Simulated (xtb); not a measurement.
# SnNH3Cl2 (SMILES [NH2][SnH]([Cl])[Cl]): GFN1-xTB

Aim: the vertical singlet–triplet gap of SnNH3Cl2 at GFN1-xTB, from 2 runs. 

The calculation is run with xtb 6.7.1.

10 further runs of the same task are left out: 10 set aside as unsound or not needed.

## 1. The structure to begin with

SnNH3Cl2 has 7 atoms, charge 0, and is taken as a singlet. SMILES: `[NH2][SnH]([Cl])[Cl]`. Geometry: relaxed at PBE0-D4/def2-TZVP. This is one conformer, not always the lowest.

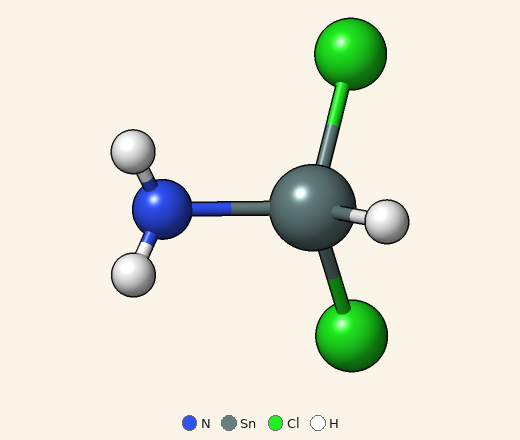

The structure, seen from a chosen angle (nitrogen blue, tin teal, chlorine green, hydrogen white).

## 2. Energy and gradient at GFN1-xTB

.CHRG reads:

```
0
```

.UHF reads:

```
0
```

mol.xyz reads:

```xyz
7

N     -0.71060000     1.08760000     0.14790000
Sn     0.39700000    -0.55950000    -0.09430000
Cl     0.72520000    -1.37040000     2.04560000
Cl    -0.96100000    -2.01050000    -1.27540000
H     -0.27360000     1.80040000     0.71780000
H     -1.02690000     1.50350000    -0.71860000
H      1.91100000    -0.51900000    -0.86880000
```

The run is started by

```console
$ xtb mol.xyz --grad --gfn 1 > run.log
```

Standard output, cut to the lines that bear on the results:

```text
* xtb version 6.7.1
[...]
          :  # basis functions                  40          :
[...]
          :  # electrons                        26          :
[...]
          :  Hamiltonian                  GFN1-xTB          :
[...]
          :  net charge                          0          :
          :  unpaired electrons                  0          :
[...]
   *** convergence criteria satisfied after 9 iterations ***
[...]
         ::                     SUMMARY                     ::
         :::::::::::::::::::::::::::::::::::::::::::::::::::::
         :: total energy             -15.865075460047 Eh    ::
         :: gradient norm              0.025955384840 Eh/a0 ::
         :: HOMO-LUMO gap              3.843400330928 eV    ::
         ::.................................................::
         :: SCC energy               -15.915436236566 Eh    ::
         :: -> electrostatic           0.019271953496 Eh    ::
         :: repulsion energy           0.053110294983 Eh    ::
         :: dispersion energy         -0.002749518464 Eh    ::
         :: halogen bond corr.         0.000000000000 Eh    ::
         :: add. restraining           0.000000000000 Eh    ::
         :: total charge              -0.000000000000 e     ::
         :::::::::::::::::::::::::::::::::::::::::::::::::::::
[...]
        13        2.0000           -0.4305003             -11.7145 (HOMO)
        14                         -0.2892579              -7.8711 (LUMO)
[...]
     #   Z sym  total        # sym  WBO       # sym  WBO       # sym  WBO
 ---------------------------------------------------------------------------
     1   7 N    3.106 --     5 H    0.953     6 H    0.953     2 Sn   0.766
                             7 H    0.184     4 Cl   0.125     3 Cl   0.125
     2  50 Sn   3.129 --     3 Cl   0.904     4 Cl   0.904     1 N    0.766
                             7 H    0.558
     3  17 Cl   1.263 --     2 Sn   0.904     7 H    0.129     1 N    0.125
     4  17 Cl   1.262 --     2 Sn   0.904     7 H    0.129     1 N    0.125
     5   1 H    0.960 --     1 N    0.953
     6   1 H    0.960 --     1 N    0.953
     7   1 H    1.001 --     2 Sn   0.558     1 N    0.184     3 Cl   0.129
                             4 Cl   0.129
 ---------------------------------------------------------------------------
[...]
          | TOTAL ENERGY              -15.865075460047 Eh   |
          | GRADIENT NORM               0.025955384840 Eh/α |
          | HOMO-LUMO GAP               3.843400330928 eV   |
           -------------------------------------------------
[...]
```

Standard error:

```text
normal termination of xtb
```

It took 0.042 s on 1 thread of Intel Xeon Platinum 8259CL at 2.50GHz (Skylake/Cascade Lake), shared host.

## 3. The triplet at the same level

.CHRG is that of step 2.

.UHF reads:

```
2
```

in.coord reads:

```
$coord angs
    -0.7106000     1.0876000     0.1479000  N
     0.3970000    -0.5595000    -0.0943000  Sn
     0.7252000    -1.3704000     2.0456000  Cl
    -0.9610000    -2.0105000    -1.2754000  Cl
    -0.2736000     1.8004000     0.7178000  H
    -1.0269000     1.5035000    -0.7186000  H
     1.9110000    -0.5190000    -0.8688000  H
$end
```

The run is started by

```console
$ xtb --json --grad --gfn 1 -P 1 -- in.coord | tee in.out
```

Standard output, cut to the lines that bear on the results:

```text
* xtb version 6.7.1
[...]
          :  # basis functions                  40          :
[...]
          :  # electrons                        26          :
[...]
          :  Hamiltonian                  GFN1-xTB          :
[...]
          :  net charge                          0          :
          :  unpaired electrons                  2          :
[...]
   *** convergence criteria satisfied after 16 iterations ***
[...]
         ::                     SUMMARY                     ::
         :::::::::::::::::::::::::::::::::::::::::::::::::::::
         :: total energy             -15.708788229443 Eh    ::
         :: gradient norm              0.136342633991 Eh/a0 ::
         :: HOMO-LUMO gap              2.917924170381 eV    ::
         ::.................................................::
         :: SCC energy               -15.759149005963 Eh    ::
         :: -> electrostatic           0.014504900999 Eh    ::
         :: repulsion energy           0.053110294983 Eh    ::
         :: dispersion energy         -0.002749518464 Eh    ::
         :: halogen bond corr.         0.000000000000 Eh    ::
         :: add. restraining           0.000000000000 Eh    ::
         :: total charge              -0.000000000000 e     ::
         :::::::::::::::::::::::::::::::::::::::::::::::::::::
[...]
        14        1.0000           -0.2903297              -7.9003 (HOMO)
        15                         -0.1830980              -4.9824 (LUMO)
[...]
          | TOTAL ENERGY              -15.708788229443 Eh   |
          | GRADIENT NORM               0.136342633991 Eh/α |
          | HOMO-LUMO GAP               2.917924170381 eV   |
           -------------------------------------------------
[...]
```

Standard error:

```text
normal termination of xtb
```

It took 0.05 s on 1 thread of Intel Xeon Platinum 8259CL at 2.50GHz (Skylake/Cascade Lake), shared host.

## 4. Outcome

Level: GFN1-xTB.

| quantity | value |
| --- | --- |
| singlet: total energy | -15.86508 Eh |
| singlet: dipole moment | 5.16 D |
| singlet: HOMO energy | -11.71 eV |
| singlet: LUMO energy | -7.87 eV |
| singlet: HOMO–LUMO gap | 3.84 eV |
| singlet: dispersion energy | -7.22 kJ/mol |
| singlet: largest force on an atom | 1.050 eV/Å |
| triplet: total energy | -15.70879 Eh |
| triplet: dipole moment | 6.65 D |
| triplet: HOMO energy (partly filled) | -7.90 eV |
| triplet: LUMO energy | -4.98 eV |
| triplet: dispersion energy | -7.22 kJ/mol |
| triplet: largest force on an atom | 5.057 eV/Å |
| vertical energy of the triplet above the singlet | 4.253 eV |

In words: The method runs without spin polarisation, so open shells lack the exchange term that lowers high spin: such gaps come out too high and can have the wrong sign. The largest force (singlet) is 1.05 eV/Å: the shape isn't a stationary point for this species at this level. At this shape the triplet lies 4.25 eV (410 kJ/mol) above the singlet. Mulliken charges (singlet) run from -0.46 on N1 to +0.31 on Sn2.
